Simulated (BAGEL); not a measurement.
# singlet BCl2O+ at 6 levels

Wanted: a comparison of 6 runs (HF/STO-3G, HF/6-31G*, B3LYP/6-31G*, B3LYP/aug-cc-pVDZ, PBE0/aug-cc-pVDZ, RI-MP2/aug-cc-pVDZ) of singlet BCl2O+. 

The results are computed with BAGEL 1.2.2.

1 further run of the same task is left out (set aside as unsound or not needed).

## (1) Starting point

BCl2O+: 4 atoms, total charge +1, spin state singlet. As SMILES of the parent species, `[O]B(Cl)Cl`. The shape is that of a PBE0-D4/def2-TZVP optimisation. That shape belongs to the parent species and isn't relaxed for this state.

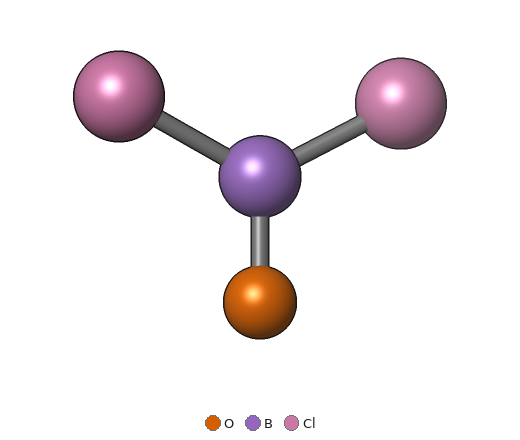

Viewed from a chosen angle; oxygen orange, boron purple, chlorine pink.

## (2) A single-point energy at HF/STO-3G (density fitting with qzvpp-jkfit) (run 1)

The input, job.json:

```json
{ "bagel" : [

{
  "title" : "molecule",
  "basis" : "sto-3g",
  "df_basis" : "qzvpp-jkfit",
  "angstrom" : "true",
  "geometry" : [
    { "atom" : "O", "xyz" : [    0.159300,   -1.173100,   -0.780100 ] },
    { "atom" : "B", "xyz" : [    0.021500,   -0.075700,   -0.045700 ] },
    { "atom" : "Cl", "xyz" : [   -1.514200,    0.187800,    0.737800 ] },
    { "atom" : "Cl", "xyz" : [    1.388900,    1.000900,    0.067700 ] }
  ]
},
{
  "title" : "hf",
  "charge" : 1
},
{
  "title" : "print",
  "file" : "orbitals.molden",
  "orbitals" : "true"
}

]}
```

The run is started by

```bash
$ BAGEL_NUM_THREADS=1 BAGEL job.json > job.out
```

The program printed:

```text
* using 1 threads per process

  ===============================================================
  ===============================================================

  *** Geometry ***

  { "atom" : "O", "xyz" : [      0.301033,     -2.216838,     -1.474175 ] },
  { "atom" : "B", "xyz" : [      0.040629,     -0.143052,     -0.086360 ] },
  { "atom" : "Cl", "xyz" : [     -2.861423,      0.354891,      1.394240 ] },
  { "atom" : "Cl", "xyz" : [      2.624641,      1.891427,      0.127934 ] },

  Number of auxiliary basis functions:      408

  Since a DF basis is specified, we compute 2- and 3-index integrals:
    o Being stored without compression. Storage requirement is 0.003 GB

  Number of basis functions:       28
  Number of electrons      :       47

    * METHOD: MOLECULE                             0.11

  *** RHF ***

  === Nuclear Repulsion ===
   171.6145203464

      * DIIS with orbital gradients will be used.

  === RHF iteration (sto-3g) ===
      0      -1006.83984043          0.02167546           0.01
      1      -1006.95779504          0.01379692           0.01
      2      -1007.01000681          0.00279798           0.01
[... 11 lines of this table left out ...]
     14      -1007.01463356          0.00000001           0.01
    * SCF iteration converged.

    * Permanent dipole moment:
           (   -0.147043,     1.171178,     0.783820) a.u.

    * METHOD: HF                                   0.27

    * METHOD: PRINT                                0.00

  ===============================================================
```

Run time: 0.5 s. Hardware: 1 thread of Arm Neoverse V1, shared host.

## (3) The energy at HF/6-31G(d) (density fitting with qzvpp-jkfit, spherical functions) (run 2)

The input, hf.json:

```json
{ "bagel": [

{
  "title": "molecule",
  "basis": "6-31gs.json",
  "df_basis": "qzvpp-jkfit",
  "angstrom": true,
  "geometry": [
    { "atom": "O", "xyz": [    0.159300,   -1.173100,   -0.780100 ] },
    { "atom": "B", "xyz": [    0.021500,   -0.075700,   -0.045700 ] },
    { "atom": "Cl", "xyz": [   -1.514200,    0.187800,    0.737800 ] },
    { "atom": "Cl", "xyz": [    1.388900,    1.000900,    0.067700 ] }
  ]
},
{
  "title": "hf",
  "charge": 1
},
{
  "title": "print",
  "file": "orbitals.molden",
  "orbitals": true
}

]}
```

The basis set 6-31G* is read from a file made from the Basis Set Exchange's data (not shown).

The run is started by

```bash
$ BAGEL_NUM_THREADS=1 BAGEL hf.json > hf.out
```

The program printed:

```text
* using 1 threads per process

  ===============================================================
  ===============================================================

  *** Geometry ***

  { "atom" : "O", "xyz" : [      0.301033,     -2.216838,     -1.474175 ] },
  { "atom" : "B", "xyz" : [      0.040629,     -0.143052,     -0.086360 ] },
  { "atom" : "Cl", "xyz" : [     -2.861423,      0.354891,      1.394240 ] },
  { "atom" : "Cl", "xyz" : [      2.624641,      1.891427,      0.127934 ] },

  Number of auxiliary basis functions:      408

  Since a DF basis is specified, we compute 2- and 3-index integrals:
    o Being stored without compression. Storage requirement is 0.013 GB

  Number of basis functions:       64
  Number of electrons      :       47

    * METHOD: MOLECULE                             0.15

  *** RHF ***

  === Nuclear Repulsion ===
   171.6145203464

      * DIIS with orbital gradients will be used.

  === RHF iteration (6-31gs.json) ===
      0      -1017.66161143          0.02900260           0.04
      1      -1017.23493841          0.05039041           0.03
      2      -1018.01530283          0.00781806           0.03
[... 15 lines of this table left out ...]
     18      -1018.07189668          0.00000000           0.04
    * SCF iteration converged.

    * Permanent dipole moment:
           (   -0.075091,     0.598604,     0.400602) a.u.

    * METHOD: HF                                   0.78

    * METHOD: PRINT                                0.01

  ===============================================================
```

Wall time 1.1 s (1 thread of Arm Neoverse V1, shared host).

Runs 3 to 5 aren't shown in full; the table further down has their settings and results.

## (4) A single-point energy at RI-MP2/aug-cc-pVDZ (density fitting with qzvpp-jkfit) (run 6)

The input, mp2.json:

```json
{ "bagel" : [

{
  "title" : "molecule",
  "basis" : "aug-cc-pvdz.json",
  "df_basis" : "qzvpp-jkfit",
  "angstrom" : true,
  "geometry" : [
    { "atom" : "O", "xyz" : [    0.159300,   -1.173100,   -0.780100 ] },
    { "atom" : "B", "xyz" : [    0.021500,   -0.075700,   -0.045700 ] },
    { "atom" : "Cl", "xyz" : [   -1.514200,    0.187800,    0.737800 ] },
    { "atom" : "Cl", "xyz" : [    1.388900,    1.000900,    0.067700 ] }
  ]
},
{ "title" : "hf", "charge" : 1 },
{ "title" : "mp2", "charge" : 1, "ncore" : 12 }

]}
```

The basis set aug-cc-pVDZ is read from a file made from the Basis Set Exchange's data (not shown).

The run is started by

```bash
$ BAGEL_NUM_THREADS=1 BAGEL mp2.json > mp2.out
```

The program printed:

```text
* using 1 threads per process

  ===============================================================
  ===============================================================

  *** Geometry ***

  { "atom" : "O", "xyz" : [      0.301033,     -2.216838,     -1.474175 ] },
  { "atom" : "B", "xyz" : [      0.040629,     -0.143052,     -0.086360 ] },
  { "atom" : "Cl", "xyz" : [     -2.861423,      0.354891,      1.394240 ] },
  { "atom" : "Cl", "xyz" : [      2.624641,      1.891427,      0.127934 ] },

[... 23 lines left out ...]
    * SCF iteration converged.
[... 1 line left out ...]
    * Permanent dipole moment:
[... 2 lines left out ...]
    * METHOD: HF                                   1.51

  *** RHF ***

  === Nuclear Repulsion ===
   171.6145203464

      * DIIS with orbital gradients will be used.

  === RHF iteration (aug-cc-pvdz.json) ===
      0      -1018.13893771          0.00000000           0.07
    * SCF iteration converged.

    * Permanent dipole moment:
           (   -0.067381,     0.537220,     0.359519) a.u.

  === DF-MP2 calculation ===

    * freezing 12 orbitals
    * 3-index integral transformation done
    * assembly done

      MP2 correlation energy:   -0.5418918287      0.04

      MP2 total energy:       -1018.6808295420

    * METHOD: MP2                                  0.18

  ===============================================================
```

Wall time 2 s (1 thread of Arm Neoverse V1, shared host); peak memory 0.12 GiB.

## (5) Overview of the runs

| run | level | frozen core orbitals | energy (Eh) | HOMO energy (eV) | LUMO energy (eV) | HOMO–LUMO gap (eV) | wall time |
| --- | --- | --- | --- | --- | --- | --- | --- |
| 1 | HF/STO-3G (density fitting with qzvpp-jkfit) | – | -1007.014634 | -18.84 | -10.28 | 8.56 | 0.5 s |
| 2 | HF/6-31G* (density fitting with qzvpp-jkfit, spherical functions) | – | -1018.071897 | -19.53 | -11.44 | 8.09 | 1.1 s |
| 3 | B3LYP/6-31G* (density fitting with qzvpp-jkfit, spherical functions) | – | -1020.057657 | -16.67 | -14.74 | 1.93 | 3.9 s |
| 4 | B3LYP/aug-cc-pVDZ (density fitting with qzvpp-jkfit) | – | -1020.126117 | -16.68 | -14.74 | 1.94 | 9.3 s |
| 5 | PBE0/aug-cc-pVDZ (density fitting with qzvpp-jkfit) | – | -1019.674151 | -16.96 | -14.67 | 2.30 | 8.7 s |
| 6 | RI-MP2/aug-cc-pVDZ (density fitting with qzvpp-jkfit) | 12 | -1018.680830 | – | – | – | 2 s |

## (6) Outcome

```
                                           quantity           value
                                run 6: total energy  -1018.68083 Eh
run 6: correlation energy (12 core orbitals frozen)      -541.9 mEh
```

In words: Over runs 1, 2, 3, 4, 5 the HOMO–LUMO gap runs from 1.93 eV (B3LYP/6-31G*) to 8.56 eV (HF/STO-3G). The two ends differ in method and basis. Totals of different functionals can't be ranked against each other. In run 1 the basis is minimal, so the values are rough. All runs together took 26 s, the longest 9.3 s.
